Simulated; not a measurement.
# Sn on the C site in C: how the atoms around it move

Sn on the C site in C, a crystal with space group Fd3̄m: charge state −1, in a supercell of 128 atoms whose total spin moment was set to 1 μB. The atoms were relaxed with PBEsol.

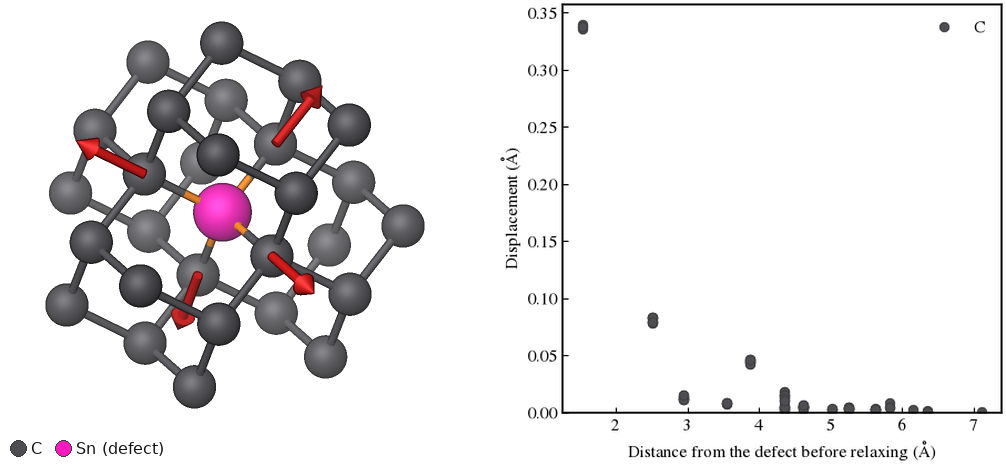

Left: the surroundings of the defect before relaxing, with arrows 4 times as long as the displacements. Right: how far each other atom moves.

The nearest neighbours of the Sn atom are four C. Their distance from it grows from 1.54 to 1.88 Å on average. The largest displacement of another atom is 0.34 Å; beyond 5.0 Å, half the shortest distance between a defect and its periodic image, no atom moves by more than 0.01 Å.

Measured cost: 3.9 min on 4 threads of Arm Neoverse V1, shared host (relaxation of atoms, PBEsol, spin-polarised, SnC127, 128 atoms, charge -1, k-mesh 1×1×1, cutoff 420 eV).
